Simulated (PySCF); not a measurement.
**Spin–spin coupling calculation, with input and output: AsBrF3 (charge −1)**

AsBrF3, charge −1, SMILES F[As](F)F.[Br-], computed with B3LYP/pcJ-1 As:pcSseg-1 Br:pcSseg-1 indirect spin-spin coupling, non-relativistic, gas phase (PySCF 2.14.0).

The geometry comes from this level: PBE0-D3(BJ)/def2-SVPD. Figures and captions count atoms from 1; the log counts them from 0 in places.

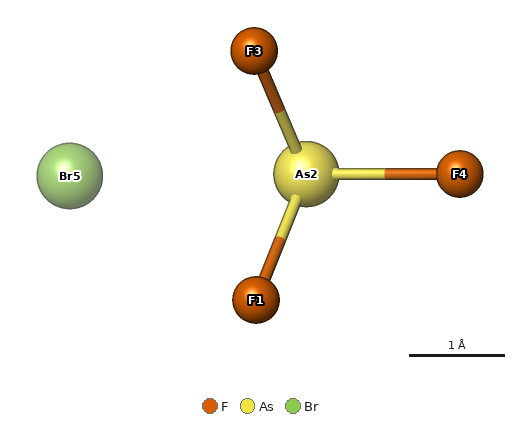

**Figure 1.** The structure as given in the input (ball-and-stick view, seen at a tilt; atoms are numbered from 1 in the order of the input). Bond lengths as drawn: As–F 1.76 to 1.84 Å.

**The input**
```
{"job": {"kind": "j", "xc": "B3LYP", "basis": "pcJ-1"}, "charge": -1, "multiplicity": 1, "parts": [{"atoms": "0-3", "charge": 0, "multiplicity": 1}, {"atoms": "4-4", "charge": -1, "multiplicity": 1}]}
F      0.209310     1.519541     0.271493
As    -0.333331     0.154887    -0.702671
F      1.092603    -0.847017    -0.436184
F     -1.095349    -0.577877     0.806257
Br     0.945965     1.291831    -2.858295
```

The first line tells a small driver script what to run in PySCF; the rest is the geometry in Å.

Command:
```bash
OMP_NUM_THREADS=1 python <driver script> task.json out
```

**The program's output**
```
coarse grid: 30568 points
cycle   1  E = -5109.0985421055  dE = -1.882e+00  |g| = 1.477e+00  |ddm| = 2.194e+00
cycle   2  E = -5108.5837384094  dE =  5.148e-01  |g| = 2.264e+00  |ddm| = 1.948e+00
cycle   3  E = -5109.3045779589  dE = -7.208e-01  |g| = 3.203e-01  |ddm| = 1.413e+00
cycle   4  E = -5109.3196533784  dE = -1.508e-02  |g| = 9.359e-02  |ddm| = 2.643e-01
cycle   5  E = -5109.3207404425  dE = -1.087e-03  |g| = 4.038e-02  |ddm| = 1.029e-01
cycle   6  E = -5109.3209415687  dE = -2.011e-04  |g| = 1.172e-02  |ddm| = 2.657e-02
cycle   7  E = -5109.3209589758  dE = -1.741e-05  |g| = 2.436e-03  |ddm| = 7.646e-03
cycle   8  E = -5109.3209596950  dE = -7.192e-07  |g| = 4.961e-04  |ddm| = 2.016e-03
final grid: 60960 points
cycle   9  E = -5109.3209035892  dE = -1.645e-07  |g| = 6.305e-04  |ddm| = 1.558e-03
cycle  10  E = -5109.3209035391  dE =  5.004e-08  |g| = 8.490e-04  |ddm| = 1.430e-03
cycle  11  E = -5109.3209036615  dE = -1.224e-07  |g| = 8.297e-05  |ddm| = 7.917e-04
cycle  12  E = -5109.3209036624  dE = -8.449e-10  |g| = 2.544e-05  |ddm| = 5.538e-05
converged SCF energy = -5109.3209036624

Indirect spin-spin couplings (Hz)
  i      j    bonds     total        FC       PSO       DSO        SD
  0 F    2 F    2    158.951   -21.425    80.629    -0.433   100.180
  0 F    3 F    2    -44.203   -48.440   -59.932     0.190    63.980
  2 F    3 F    2    -40.717   -47.820   -57.570     0.176    64.496

== part 1 alone, relaxed ==
coarse grid: 23232 points
cycle   1  E = -2535.0962291473  dE = -4.780e-01  |g| = 1.287e+00  |ddm| = 2.010e+00
cycle   2  E = -2534.5791138529  dE =  5.171e-01  |g| = 2.238e+00  |ddm| = 1.820e+00
cycle   3  E = -2535.2856605678  dE = -7.065e-01  |g| = 1.878e-01  |ddm| = 1.237e+00
cycle   4  E = -2535.2903253861  dE = -4.665e-03  |g| = 6.691e-02  |ddm| = 1.223e-01
cycle   5  E = -2535.2907118752  dE = -3.865e-04  |g| = 6.327e-03  |ddm| = 3.066e-02
cycle   6  E = -2535.2907184108  dE = -6.536e-06  |g| = 6.066e-04  |ddm| = 6.366e-03
final grid: 47888 points
cycle   7  E = -2535.2908255205  dE = -7.856e-08  |g| = 8.256e-04  |ddm| = 1.313e-03
cycle   8  E = -2535.2908252885  dE =  2.320e-07  |g| = 1.520e-03  |ddm| = 1.177e-03
cycle   9  E = -2535.2908256230  dE = -3.345e-07  |g| = 7.001e-05  |ddm| = 7.377e-04
cycle  10  E = -2535.2908256236  dE = -5.484e-10  |g| = 3.772e-05  |ddm| = 6.200e-05
cycle  11  E = -2535.2908256237  dE = -1.860e-10  |g| = 5.075e-06  |ddm| = 1.931e-05
converged SCF energy = -2535.2908256237

Indirect spin-spin couplings (Hz)
  i      j    bonds     total        FC       PSO       DSO        SD
  0 F    2 F    2     64.100   -26.387    -4.081    -0.919    95.487
  0 F    3 F    2     64.981   -26.089    -3.550    -0.925    95.545
  2 F    3 F    2     64.507   -26.465    -3.586    -0.925    95.483
```

**Results in brief**

- outcome: converged
- total energy: −5109.320904 hartree
- HOMO: −1.92 eV
- LUMO: 3.71 eV
- hardware: 1 CPU thread, shared host
- wall time: 49 s
- peak memory: 0.95 GiB

**Remarks**

Spin–orbit coupling is left out, which matters for the heavy atoms.

Hardware used: one thread of Arm Neoverse N1. The machine was shared with other jobs.
